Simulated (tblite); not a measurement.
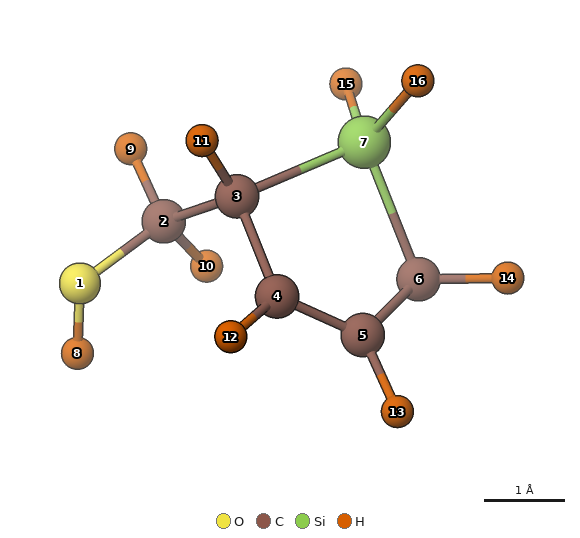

Starting structure of C$_{5}$H$_{9}$OSi (multiplicity 2). The picture is a ball-and-stick view, seen at a tilt.

The calculation used GFN2-xTB geometry optimisation, gas phase (tblite 0.8.0).

```xyz
16

O    -2.1690   -1.2910    0.1489
C    -1.5912   -0.0283   -0.0468
C    -0.3413    0.0290    0.8132
C     0.5680   -1.0274    0.3821
C     1.4187   -0.7773   -0.5212
C     1.4489    0.5649   -1.1359
Si    0.6288    1.5480    0.2219
H    -2.2159   -1.7956   -0.6880
H    -2.3065    0.7305    0.2584
H    -1.3416    0.1054   -1.1173
H    -0.5584    0.0761    1.8835
H     0.5012   -2.0489    0.8833
H     2.1481   -1.5536   -0.8829
H     2.5123    0.9319   -1.2712
H    -0.2356    2.6207   -0.2591
H     1.5259    1.9244    1.3197
```

Q: Where does the relaxation end?

A: Over 115 geometry steps the energy falls by 31.5 kcal/mol. The atom that moves furthest after the best rigid fit is H8 (0.78 Å). By element the largest moves are H 0.78 Å, C 0.70 Å, O 0.44 Å, Si 0.05 Å. Among the contacts that change: C4–C5 1.266 → 1.371 Å, C5–C6 1.477 → 1.389 Å, C4–H12 1.140 → 1.081 Å, C6–H14 1.133 → 1.077 Å. Bond angles that change, for instance: Si7–C6–H14 109.2° → 128.8°, C5–C6–Si7 99.6° → 110.3°, C5–C6–H14 111.3° → 121.0°. Among other motions, torsion angles change about O1–C2 by about 60°.

Final geometry:

```xyz
16

O    -2.5222   -1.1265    0.3572
C    -1.7364   -0.0182   -0.0072
C    -0.3384   -0.0110    0.6298
C     0.5075   -1.1146    0.0925
C     1.6531   -0.7625   -0.5735
C     1.9499    0.5923   -0.6513
Si    0.6506    1.5888    0.2325
H    -2.0738   -1.9292    0.0695
H    -2.2981    0.8544    0.3337
H    -1.6355    0.0404   -1.1008
H    -0.4881   -0.1659    1.7035
H     0.2186   -2.1472    0.2286
H     2.2970   -1.5138   -1.0109
H     2.8328    0.9374   -1.1617
H    -0.1105    2.5161   -0.6115
H     1.0859    2.2683    1.4582
```

After the run, drawn alike:

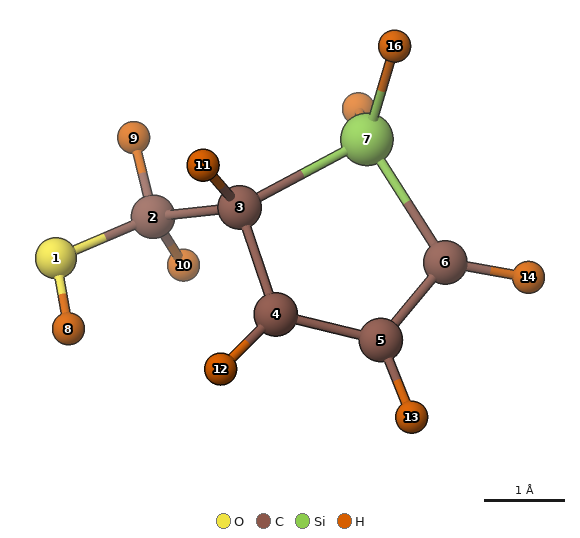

Cost: the GFN2-xTB geometry optimisation behind this (16 atoms in its input) took 0.75 s on one thread of Arm Neoverse V1, with a peak memory of 0.18 GiB. The host was shared with other jobs, which can slow a run.
